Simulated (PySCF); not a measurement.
# C2H9F3SSi3 (SMILES FC(F)(F)SC([SiH3])([SiH3])[SiH3]): what the fields show

| atom | x (Å) | y (Å) | z (Å) |
| --- | --- | --- | --- |
| F | 3.6919 | -0.4225 | 0.1292 |
| C | 2.4907 | -0.0774 | -0.3314 |
| F | 2.3871 | 1.2493 | -0.2041 |
| F | 2.4963 | -0.3286 | -1.6490 |
| S | 1.2183 | -1.0131 | 0.5682 |
| C | -0.3712 | -0.1615 | 0.1935 |
| Si | -1.6383 | -1.5316 | 0.6561 |
| Si | -0.5074 | 0.2660 | -1.6673 |
| Si | -0.5234 | 1.3478 | 1.3658 |
| H | -2.9719 | -0.9639 | 0.4669 |
| H | -1.4399 | -1.9232 | 2.0514 |
| H | -1.4320 | -2.6874 | -0.2150 |
| H | 0.3753 | 1.3830 | -1.9956 |
| H | -0.1690 | -0.9169 | -2.4541 |
| H | -1.8964 | 0.6700 | -1.8778 |
| H | -0.1704 | 0.8999 | 2.7120 |
| H | -1.9144 | 1.7953 | 1.3048 |
| H | 0.3661 | 2.4212 | 0.9347 |

Geometry: GFN2-xTB.

Level of theory: PBE0/pcSseg-1, SCF density, gas phase, non-relativistic in PySCF 2.14.0.

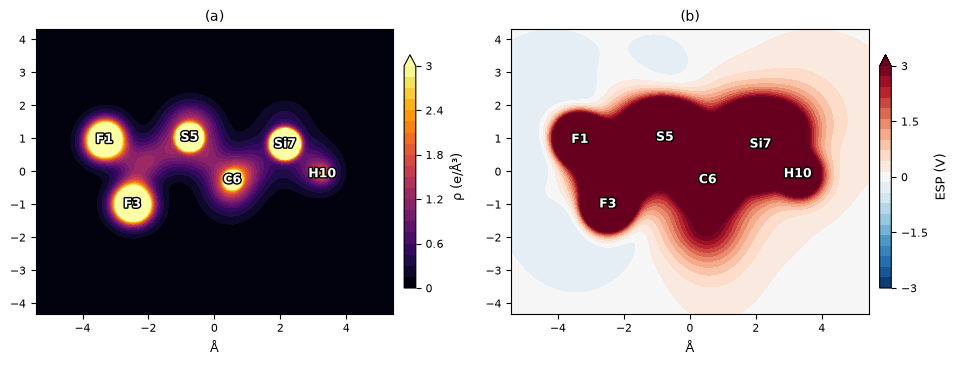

Figure 1. (a) total electron density; (b) electrostatic potential on the plane of atoms C6, Si7 and H10.

Q: What does the map show?

A: The section cuts through F, S, C, Si and H sites.
C–S (1.84 Å): ρ at the midpoint is about 1.1 e/Å³.
C–Si (1.92 Å): ρ at the midpoint is about 0.85 e/Å³.
Si–H (1.46 Å): ρ at the midpoint is about 0.81 e/Å³.
In this plane, outside the dense part of the molecule, the potential is most negative (−0.4 V) near F1.

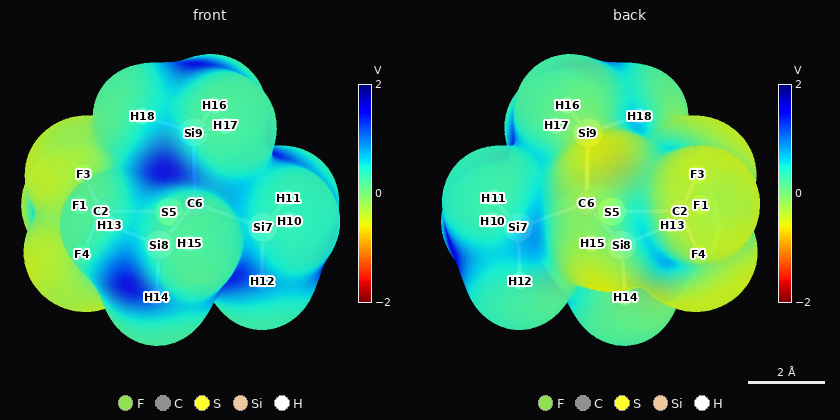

Figure 2. The electrostatic potential painted on the density surface at 0.002 e/bohr³, seen from the front and from behind; red is negative and blue positive.

Q: Where is the surface potential most negative and most positive?

A: The most negative region (about −0.5 V) lies over S5, the most positive (about +1.5 V) over Si7, Si8 and Si9.

Q: What dipole moment does the calculation give?

A: Its dipole moment is 1.95 D.

The PBE0/pcSseg-1 NMR shielding run behind this (18 atoms in its input) needed 1.8 min of wall time on one thread of Arm Neoverse N1, with a peak memory of 1 GiB. The host was shared with other jobs.
